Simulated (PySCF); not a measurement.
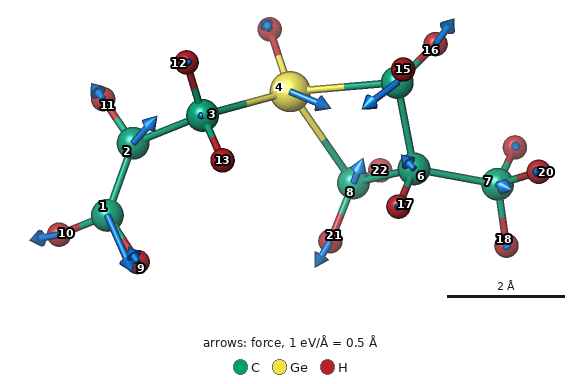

Starting geometry of C$_{7}$H$_{14}$Ge with the computed forces as blue arrows. A ball-and-stick model, seen at a tilt.

The start comes from GFN2-xTB. Its atoms were then displaced at random by about 0.01 Å.

Theory: PySCF 2.14.0, density-fitted response routines, PBE0-D3(BJ)/def2-SVP geometry optimisation, gas phase. 

### What follows when this structure is relaxed?

It isn't relaxed: the largest force vector, on a C atom, is 2.37 eV/Å. The final displacements have little in common with the starting forces (cosine between the two patterns 0.10). An H atom moves most after the best rigid fit: 0.34 Å. By element the largest moves are H 0.34 Å, C 0.23 Å, Ge 0.08 Å. Among the contacts that change: C–Ge 2.029 → 1.977 Å, C–Ge 2.007 → 1.970 Å, Ge–H 1.513 → 1.545 Å, C–H 1.061 → 1.093 Å. Among the angles between lasting bonds that change: C–Ge–H 115.9° → 119.7°, C–Ge–C 116.6° → 113.1°, Ge–C–H 113.2° → 109.8°. After 10 geometry steps the energy has fallen by 4.64 kcal/mol.

Run time: the PBE0-D3(BJ)/def2-SVP geometry optimisation behind this (22 atoms in its input) took 7.5 min on one thread of Arm Neoverse N1, with a peak memory of 0.91 GiB. The host was shared, so the time is rough.
